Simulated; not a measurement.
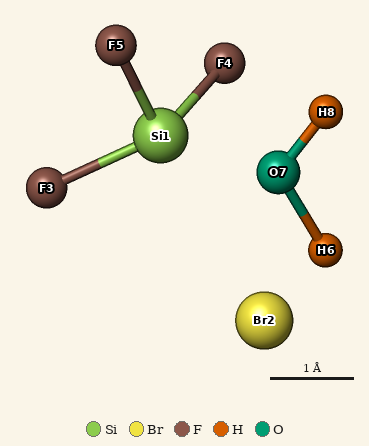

The structure as given in the input (ball-and-stick view, seen at a tilt; atoms are numbered from 1 in the order of the input).

## Run report: SiH2BrOF3, geometry relaxation (part 1 of 2)

- system: SiH2BrOF3
- method: RKS B3LYP-D4/def2-SVP

The input holds or restrains some coordinates. It belongs to a series of runs on one base structure; here: pulled along the bonds that form and break, towards end A. Figures and captions count atoms from 1; the log counts them from 0 in places.

Input file:
```yaml
crystal:
  periodic: [false, false, false]
  atoms:
    - { symbol: Si, position_ang: [-0.5089, -0.3284, -0.5526] }
    - { symbol: Br, position_ang: [2.0987, -0.9625, -0.2666] }
    - { symbol: F, position_ang: [-0.7887, -1.8016, -1.0463] }
    - { symbol: F, position_ang: [-0.1583, 0.7507, -1.6491] }
    - { symbol: F, position_ang: [-1.9811, 0.078, -0.1257] }
    - { symbol: H, position_ang: [1.3426, 0.2731, 1.0983] }
    - { symbol: O, position_ang: [0.1056, 0.53, 1.2211] }
    - { symbol: H, position_ang: [-0.1099, 1.4606, 1.3208] }
basis:
  gaussian: { orbitals: def2-SVP }
hamiltonian:
  xc: b3lyp
  dispersion: d4
relax:
  f_tol: 0.15
  max_steps: 25
  restrain:
    - { distance: [0, 6], at: 3.07, k: 30.0 }
    - { distance: [5, 1], at: 2.81, k: 30.0 }
    - { distance: [0, 1], at: 2.31, k: 30.0 }
    - { distance: [5, 6], at: 0.97, k: 30.0 }
output:
  orbitals: {}
```

Machine: 2 threads of INTEL XEON PLATINUM @ 2.30GHz (Emerald Rapids), 24 GiB of memory available, shared host.

Launched with:
```bash
dft run input.yaml --threads 2 --pin off --max-ram 3072MiB --backend cpu --events-out ev --progress --plain --runs-dir out
```

What the program printed:
```
The last accepted step is kept in [file] (removed where the run ends without a failure and the disk answers)
Engine: dft, x86_64-unknown-linux-gnu
Functional definition: B3LYP
  parameter a0 = 0.2
  parameter ax = 0.72
  parameter ac = 0.81
  exchange = (1 - a0 - ax)*slater_x + ax*b88_x + a0*exact_x
  correlation = (1 - ac)*vwn_rpa_c + ac*lyp_c
1163 factors; integrals over basis functions are off by at most 3.3e-4 eV
mean field evaluation 1: about -88134.0553 eV, gradient 6.5e1 eV
mean field evaluation 2: about -88122.2633 eV, gradient 1.1e2 eV
mean field evaluation 4: about -88140.8629 eV, gradient 3.9e0 eV
mean field evaluation 8: about -88140.8982 eV, gradient 5.4e-2 eV
mean field evaluation 16: about -88140.8982 eV, gradient 3.3e-5 eV
mean field -88140.89819552 eV, -3239.1182646388 hartree, gradient 3.3e-5 eV, S^2 0.000000; 0 other end points of the search recorded, 0 dependent functions left out
the calculation of the forces begins
reference -88140.89841837 eV, -3239.1182728285 hartree; 43, 43 occupied and 73, 73 virtual orbitals, 1163 factors
relax step   1: F+E_penalty+E_count = -88141.21992295 eV  Δ(F+E_penalty+E_count) = +0.000e0 eV  max|allowed force component| = 2.904e0 eV/Å  E_restraint = 28.86757190 eV  max|allowed force component, restraints' pulls added| = 2.340e1 eV/Å  Δτ_max = 0.0000 Å  (26 SCF iters, accepted)
  distance Si 0 - O 6 = 2.0641 Å
  distance H 5 - Br 1 = 1.9903 Å
  distance Si 0 - Br 1 = 2.6988 Å
  distance H 5 - O 6 = 1.2693 Å
these checks for a lower state are left out or cut short: starts, cluster_reference, orbital_swaps, neighbouring_geometries, increment
1163 factors; integrals over basis functions are off by at most 4.2e-4 eV
mean field -88141.03368923 eV, -3239.1232439407 hartree, gradient 5.4e-5 eV, S^2 0.000000; 0 other end points of the search recorded, 0 dependent functions left out
[... from here on the field's lines of each further geometry are left out, up to the last ...]
relax step   2: F+E_penalty+E_count = -88141.36665573 eV  Δ(F+E_penalty+E_count) = -1.467e-1 eV  max|allowed force component| = 3.051e0 eV/Å  E_restraint = 13.25546343 eV  max|allowed force component, restraints' pulls added| = 1.673e1 eV/Å  Δτ_max = 0.1948 Å  (31 SCF iters, accepted)
relax step   3: F+E_penalty+E_count = -88141.32800890 eV  Δ(F+E_penalty+E_count) = +3.865e-2 eV  max|allowed force component| = 3.211e0 eV/Å  E_restraint = 3.87909340 eV  max|allowed force component, restraints' pulls added| = 1.050e1 eV/Å  Δτ_max = 0.1965 Å  (30 SCF iters, accepted)
relax step   4: F+E_penalty+E_count = -88141.51559143 eV  Δ(F+E_penalty+E_count) = -1.876e-1 eV  max|allowed force component| = 2.726e0 eV/Å  E_restraint = 0.25474333 eV  max|allowed force component, restraints' pulls added| = 3.180e0 eV/Å  Δτ_max = 0.1985 Å  (30 SCF iters, accepted)
relax step   5: F+E_penalty+E_count = -88141.95924889 eV  Δ(F+E_penalty+E_count) = -4.437e-1 eV  max|allowed force component| = 1.939e0 eV/Å  E_restraint = 0.00850125 eV  max|allowed force component, restraints' pulls added| = 1.473e0 eV/Å  Δτ_max = 0.1993 Å  (28 SCF iters, accepted)
relax step   6: F+E_penalty+E_count = -88142.20872985 eV  Δ(F+E_penalty+E_count) = -2.495e-1 eV  max|allowed force component| = 1.516e0 eV/Å  E_restraint = 0.01099121 eV  max|allowed force component, restraints' pulls added| = 1.242e0 eV/Å  Δτ_max = 0.2000 Å  (28 SCF iters, accepted)
relax step   7: F+E_penalty+E_count = -88142.40901821 eV  Δ(F+E_penalty+E_count) = -2.003e-1 eV  max|allowed force component| = 1.199e0 eV/Å  E_restraint = 0.01758772 eV  max|allowed force component, restraints' pulls added| = 1.153e0 eV/Å  Δτ_max = 0.1946 Å  (28 SCF iters, accepted)
relax step   8: F+E_penalty+E_count = -88142.54841939 eV  Δ(F+E_penalty+E_count) = -1.394e-1 eV  max|allowed force component| = 1.034e0 eV/Å  E_restraint = 0.02012797 eV  max|allowed force component, restraints' pulls added| = 6.522e-1 eV/Å  Δτ_max = 0.1991 Å  (28 SCF iters, accepted)
relax step   9: F+E_penalty+E_count = -88142.64009964 eV  Δ(F+E_penalty+E_count) = -9.168e-2 eV  max|allowed force component| = 9.900e-1 eV/Å  E_restraint = 0.02225277 eV  max|allowed force component, restraints' pulls added| = 3.697e-1 eV/Å  Δτ_max = 0.1983 Å  (28 SCF iters, accepted)
relax step  10: F+E_penalty+E_count = -88142.67966816 eV  Δ(F+E_penalty+E_count) = -3.957e-2 eV  max|allowed force component| = 9.757e-1 eV/Å  E_restraint = 0.02322305 eV  max|allowed force component, restraints' pulls added| = 3.550e-1 eV/Å  Δτ_max = 0.2000 Å  (28 SCF iters, accepted)
relax step  11: F+E_penalty+E_count = -88142.67168185 eV  Δ(F+E_penalty+E_count) = +7.986e-3 eV  max|allowed force component| = 1.208e0 eV/Å  E_restraint = 0.02127453 eV  max|allowed force component, restraints' pulls added| = 1.208e0 eV/Å  Δτ_max = 0.1954 Å  (27 SCF iters, rejected (line search))
relax step  12: F+E_penalty+E_count = -88142.69344383 eV  Δ(F+E_penalty+E_count) = -1.378e-2 eV  max|allowed force component| = 9.834e-1 eV/Å  E_restraint = 0.02217593 eV  max|allowed force component, restraints' pulls added| = 3.647e-1 eV/Å  Δτ_max = 0.0944 Å  (25 SCF iters, accepted)
relax step  13: F+E_penalty+E_count = -88142.70190554 eV  Δ(F+E_penalty+E_count) = -8.462e-3 eV  max|allowed force component| = 1.003e0 eV/Å  E_restraint = 0.02162157 eV  max|allowed force component, restraints' pulls added| = 1.367e-1 eV/Å  Δτ_max = 0.1000 Å  (25 SCF iters, accepted)
relax step  14: F+E_penalty+E_count = -88142.70043586 eV  Δ(F+E_penalty+E_count) = +1.470e-3 eV  max|allowed force component| = 1.024e0 eV/Å  E_restraint = 0.02121874 eV  max|allowed force component, restraints' pulls added| = 6.077e-1 eV/Å  Δτ_max = 0.1487 Å  (27 SCF iters, rejected (line search))
relax step  15: F+E_penalty+E_count = -88142.70555308 eV  Δ(F+E_penalty+E_count) = -3.648e-3 eV  max|allowed force component| = 1.024e0 eV/Å  E_restraint = 0.02129556 eV  max|allowed force component, restraints' pulls added| = 1.919e-1 eV/Å  Δτ_max = 0.0740 Å  (24 SCF iters, accepted)
relax step  16: F+E_penalty+E_count = -88142.70837032 eV  Δ(F+E_penalty+E_count) = -2.817e-3 eV  max|allowed force component| = 9.945e-1 eV/Å  E_restraint = 0.02144436 eV  max|allowed force component, restraints' pulls added| = 2.075e-1 eV/Å  Δτ_max = 0.0737 Å  (24 SCF iters, accepted)
relax step  17: F+E_penalty+E_count = -88142.70899941 eV  Δ(F+E_penalty+E_count) = -6.291e-4 eV  max|allowed force component| = 9.963e-1 eV/Å  E_restraint = 0.02152508 eV  max|allowed force component, restraints' pulls added| = 2.230e-1 eV/Å  Δτ_max = 0.0878 Å  (24 SCF iters, accepted)
the calculation of the forces begins
reference -88142.38626409 eV, -3239.1729501501 hartree; 43, 43 occupied and 73, 73 virtual orbitals, 1164 factors
relax step  18: F+E_penalty+E_count = -88142.71063369 eV  Δ(F+E_penalty+E_count) = -1.634e-3 eV  max|allowed force component| = 1.027e0 eV/Å  E_restraint = 0.02125229 eV  max|allowed force component, restraints' pulls added| = 9.134e-3 eV/Å  Δτ_max = 0.0339 Å  (25 SCF iters, accepted)
  distance Si 0 - O 6 = 3.0647 Å
  distance H 5 - Br 1 = 2.8120 Å
  distance Si 0 - Br 1 = 2.2728 Å
  distance H 5 - O 6 = 0.9689 Å
1164 factors; integrals over basis functions are off by at most 5.3e-4 eV
mean field evaluation 128: about -88142.3742 eV, gradient 5.1e-1 eV
```

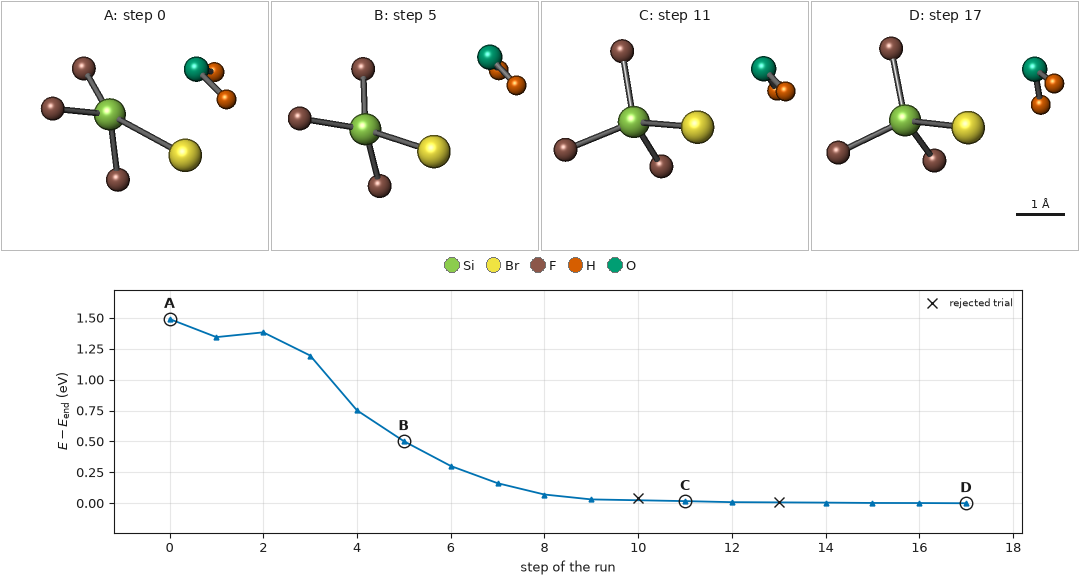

Frames of the restrained relaxation (ball-and-stick view, seen at a tilt) above the curves, on which the letters mark them (the first geometry is step 0 here and step 1 in the log).

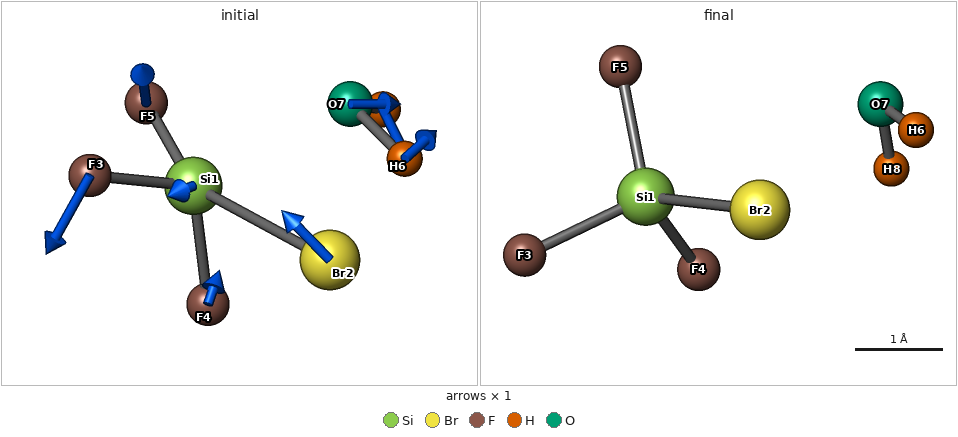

Before (left) and after (right) the restrained relaxation, at one scale (ball-and-stick view, seen at a tilt). The blue arrows give the displacements, at true length. The largest move after the best rigid fit is that of F3, 1.11 Å. Largest moves by element: F 1.11 Å, Br 0.82 Å, H 0.77 Å, O 0.71 Å, Si 0.45 Å. Among the contacts that change: Si1–Br2 2.699 → 2.273 Å, H6–O7 1.269 → 0.969 Å, Si1–F3 1.579 → 1.599 Å, O7–H8 0.960 → 0.968 Å. New bonds form: H6–O7 (1.27 → 0.97 Å). Among the angles that change: Br2–Si1–F5 158.2° → 112.6°, Br2–Si1–F4 91.1° → 110.9°, Br2–Si1–F3 89.1° → 107.2°. Over 17 geometry steps the energy falls by 1.491 eV. Largest force component: 2.9 eV/Å at the start, 1 eV/Å at the end. The line search rejected the trial steps at points 10, 13 (counted from 0) and went back. (Atoms are counted from 1 in the order of the input.)

```
mean field -88142.38603647 eV, -3239.1729417852 hartree, gradient 5.8e-5 eV, S^2 0.000000; 1 other end points of the search recorded, 0 dependent functions left out
the calculation of the forces begins
reference -88142.38626409 eV, -3239.1729501501 hartree; 43, 43 occupied and 73, 73 virtual orbitals, 1164 factors
Total energy: -88142.71086131 eV, -3239.1848788777 hartree
Atom 0 at    -0.463019    -0.693837    -0.820882 Å, force     1.027268    -0.277293     0.478765 eV/Å
Atom 1 at     1.552084    -1.468553    -0.110392 Å, force    -0.982037     0.334705    -0.388465 eV/Å
Atom 2 at    -0.838652    -1.504112    -2.147755 Å, force     0.001691     0.002250     0.001041 eV/Å
Atom 3 at    -0.368340     0.848987    -1.234130 Å, force     0.000713    -0.007126    -0.004962 eV/Å
Atom 4 at    -1.622994    -0.949128     0.237276 Å, force    -0.000287    -0.004268     0.001475 eV/Å
Atom 5 at     1.147652     0.751485     1.567413 Å, force    -0.046594     0.054005     0.038529 eV/Å
Atom 6 at     0.252504     1.121437     1.542434 Å, force    -0.000823    -0.105027    -0.127156 eV/Å
Atom 7 at     0.340766     1.893620     0.965937 Å, force     0.000069     0.002754     0.000772 eV/Å
Dipole moment:     0.381195     0.179637    -0.041300 e Å
```

Trajectory as extended XYZ (Å, eV, eV/Å), 18 frames, from step=1 to step=18:
```
8
Properties=species:S:1:pos:R:3:forces:R:3 step=1 energy=-88141.21992
Si   -0.5089   -0.3284   -0.5526    1.9433   0.8556   2.0090
Br    2.0987   -0.9625   -0.2666   -1.0829   0.5600   0.4545
F    -0.7887   -1.8016   -1.0463    0.1237  -0.8580  -0.2284
F    -0.1583    0.7507   -1.6491    0.3088   0.5020  -0.6938
F    -1.9811    0.0780   -0.1257   -1.0026   0.2738   0.4690
H     1.3426    0.2731    1.0983   -2.9035   0.2270  -0.3197
O     0.1056    0.5300    1.2211    2.7575  -2.2187  -1.6652
H    -0.1099    1.4606    1.3208   -0.1443   0.6583  -0.0255
8
Properties=species:S:1:pos:R:3:forces:R:3 step=2 energy=-88141.36666
Si   -0.4774   -0.3887   -0.6478    1.6207   1.2919   2.4863
Br    2.0436   -1.0439   -0.4012   -1.5423   0.5319   0.1819
F    -0.7930   -1.8432   -1.0752   -0.5232  -2.0267  -0.8265
F    -0.1506    0.7528   -1.6769    0.1785   0.7553  -0.8994
F    -1.9522    0.0656   -0.1311    0.6418  -0.0681   0.2158
H     1.2496    0.3910    1.2223   -3.0514   1.0271   0.3490
O     0.1901    0.5795    1.3827    2.2831  -2.3707  -1.5316
H    -0.1100    1.4867    1.3273    0.3929   0.8595   0.0246
8
Properties=species:S:1:pos:R:3:forces:R:3 step=3 energy=-88141.32801
Si   -0.4377   -0.4627   -0.7672    0.8377   2.6031   3.1707
Br    1.9576   -1.0941   -0.5107   -1.6204   0.5867   0.1490
F    -0.8109   -1.8983   -1.1084   -1.1440  -3.2114  -1.3040
F    -0.1482    0.7633   -1.7043    0.1055   0.7590  -1.0979
F    -1.9074    0.0540   -0.1334    2.0340  -0.5953  -0.3309
H     1.1800    0.4983    1.3432    1.2010   0.5478  -0.3683
O     0.2659    0.6341    1.5556   -2.1862  -0.6272  -0.2853
H    -0.0993    1.5052    1.3252    0.7725  -0.0628   0.0667
8
Properties=species:S:1:pos:R:3:forces:R:3 step=4 energy=-88141.51559
Si   -0.3945   -0.5229   -0.8637   -0.1103   1.9064   2.4344
Br    1.8436   -1.1186   -0.6010   -1.0200   0.4934   0.3198
F    -0.8576   -1.9702   -1.1669   -0.9470  -1.9017  -1.1192
F    -0.1513    0.7684   -1.7513    0.0176   0.2764  -0.9346
F    -1.8109    0.0298   -0.1351    2.1069  -0.7273  -0.3862
H     1.1739    0.5919    1.4548    1.8760   0.2120  -0.6890
O     0.2920    0.7053    1.7390   -2.7261   0.5400  -0.0920
H    -0.0951    1.5162    1.3241    0.8030  -0.7992   0.4667
```

Time and hardware: the B3LYP-D4/def2-SVP relaxation behind this (8 atoms in its input) took 34 s of wall time on 2 threads of Intel Xeon Platinum 8581C (Emerald Rapids). The machine was shared, so the time is rough. The program was a development build.
